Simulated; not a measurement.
SiH$_{3}$OCl$_{3}$: several calculations on one system

Part 1: Relaxation

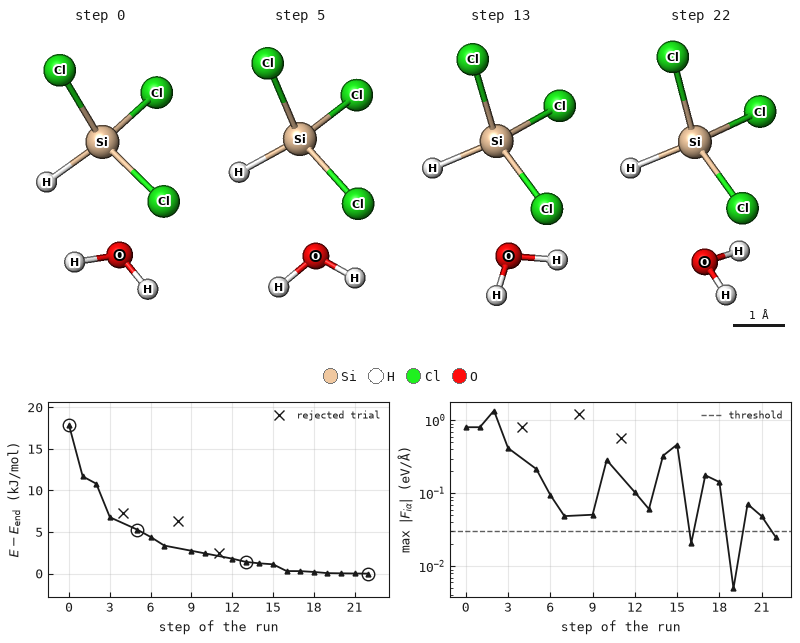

Frames of a relaxation of SiH3OCl3, marked on the history of the run. A ball-and-stick model, seen from a free direction.

The run was meant to prepare an end point of a later path (reaction) calculation, from a guessed geometry; whether the relaxed structure still is that end point isn't judged here.

These are results of RKS r2SCAN/6-31G* in the program, not measurements. Settings: no spin polarisation; force threshold 0.03 eV/Å; at most 50 steps.

Question: Describe the path.

Answer: The largest move after the best rigid fit is that of an H atom, 1.27 Å. Largest moves by element: H 1.27 Å, Cl 0.47 Å, O 0.39 Å, Si 0.16 Å. Among the contacts that change: Cl–Si 2.036 → 2.056 Å, H–O 0.985 → 0.970 Å. Bond angles that change, for instance: H–Si–Cl 110.3° → 113.0°. Over 19 accepted moves (22 points after the start) the energy falls by 17.8 kJ/mol. Largest force component: 0.81 eV/Å at the start, 0.025 eV/Å at the end. The line search rejected the trial steps at points 4, 8, 11 of the run, counted from 0. The forces were under the threshold at step 16 (counted from 0), but the run went on from there. From step 0 to 5: an H atom moves most (0.54 Å), energy −12.5 kJ/mol. From step 5 to 13: an H atom moves most (0.58 Å), energy −3.89 kJ/mol. From step 13 to 22: H atoms move most (0.55 Å), energy −1.41 kJ/mol.

Part 2: Relaxation

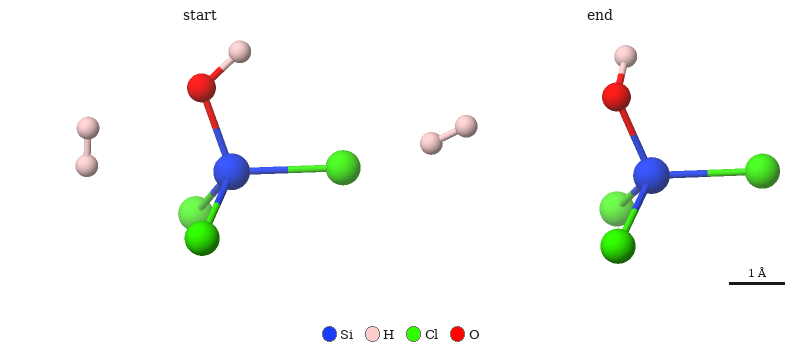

The structure of SiH$_{3}$OCl$_{3}$ before (left) and after (right) a relaxation, at one scale.

The picture is a ball-and-stick view, seen face on.

The run was meant to prepare an end point of a later path (reaction) calculation, from a guessed geometry; whether the relaxed structure still is that end point isn't judged here.

The calculation used RKS r2SCAN/6-31G* in the program.

The input:
```yaml
crystal:
  periodic: [false, false, false]
  atoms:
    - { symbol: Si, position_ang: [-0.523843, -0.203403, -0.416553] }
    - { symbol: H, position_ang: [0.000583, 0.947652, 1.937197] }
    - { symbol: Cl, position_ang: [1.357503, -0.789457, 0.098883] }
    - { symbol: Cl, position_ang: [-0.543592, 1.800149, -0.775729] }
    - { symbol: Cl, position_ang: [-1.040019, -1.174606, -2.151717] }
    - { symbol: O, position_ang: [-1.634525, -0.616943, 0.745647] }
    - { symbol: H, position_ang: [-2.294476, -1.258372, 0.438313] }
    - { symbol: H, position_ang: [-0.583032, 0.665279, 2.21846] }
basis:
  gaussian: { orbitals: "6-31G*" }
hamiltonian:
  xc: r2scan
relax:
  f_tol: 0.03
  max_steps: 50
```

Launched with:
```bash
dft run input.yaml --threads 4 --pin off --max-ram 5120MiB --backend cpu --events-out ev --progress --plain --runs-dir out
```

Question: Describe what moved and what it gained.

Answer: After 19 accepted moves (23 points after the start) the energy has fallen by 22.5 kJ/mol. The largest force component goes from 1.2 to 0.021 eV/Å. The line search rejected the trial steps at points 10, 13, 16, 19 of the run, counted from 0. The forces were under the threshold at step 21 (counted from 0), but the run went on from there. H2 moves most after the best rigid fit: 1.10 Å. By element the largest moves are H 1.10 Å, Cl 0.40 Å, O 0.38 Å, Si 0.37 Å. Some distances before and after: H2–H8 0.707 → 0.743 Å, Si1–O6 1.660 → 1.634 Å, Si1–Cl5 2.054 → 2.045 Å, Si1–Cl3 2.037 → 2.046 Å. Among the angles between lasting bonds that change: Cl4–Si1–O6 111.2° → 106.1°, Si1–O6–H7 113.5° → 117.6°, Cl5–Si1–O6 107.8° → 111.4°. Among other motions, groups turn about Si1–O6 by about 60°. Cost: 58 s on 4 threads of Arm Neoverse V1 (shared host), peak memory 0.18 GiB.

Limits of the set-up: the start holds two separate molecules, 2.2 Å apart at their closest, whose relative position is a soft coordinate and is computed without a dispersion correction.

Part 3: Path

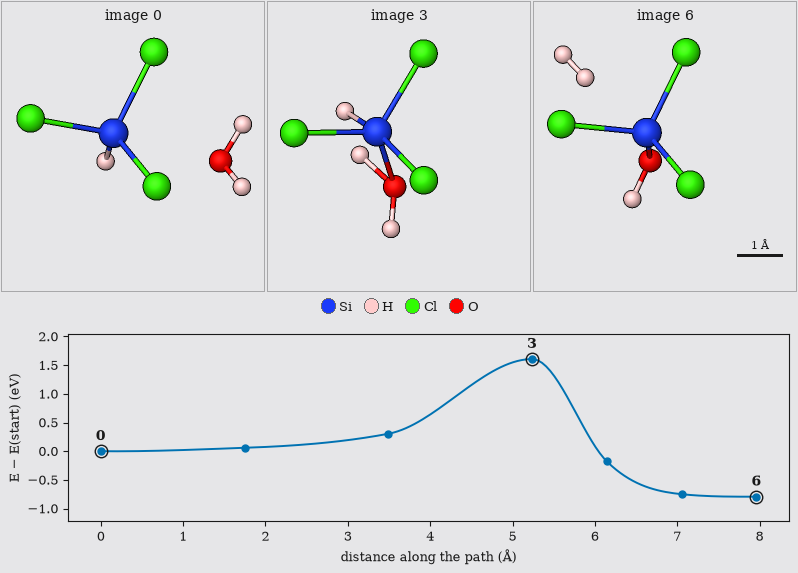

A nudged-elastic-band calculation for SiH3OCl3, made up at the start of SiHCl3 and H2O. Images are numbered from 0 (start) to 6 (end). Style: ball-and-stick. Shown at a tilt.

All numbers below come from an electronic-structure code, RKS r2SCAN/6-31G*. Run with 5 movable images; climbing image; force threshold 0.05 eV/Å; iteration limit 60; starting path through a guess of the saddle point.

### What happens along the path, and what is the barrier?

Breaking: H–O (0.97 → 2.82 Å), H–Si (1.46 → 4.10 Å). Forming: H–H (3.18 → 0.74 Å), O–Si (2.87 → 1.63 Å). The highest point, image 3, lies 1.61 eV above the start and 2.40 eV above the end; the end is at −0.79 eV relative to the start. The band converged in 51 iterations. The largest component of the band force went from 52 to 0.039 eV/Å. The climbing image converged on the top of the path. Its vibrational analysis gives one imaginary mode (1380i cm⁻¹), as a transition state must have.

Limits of the set-up: the start holds two separate molecules, 2.6 Å apart at their closest, whose relative position is a soft coordinate and is computed without a dispersion correction.
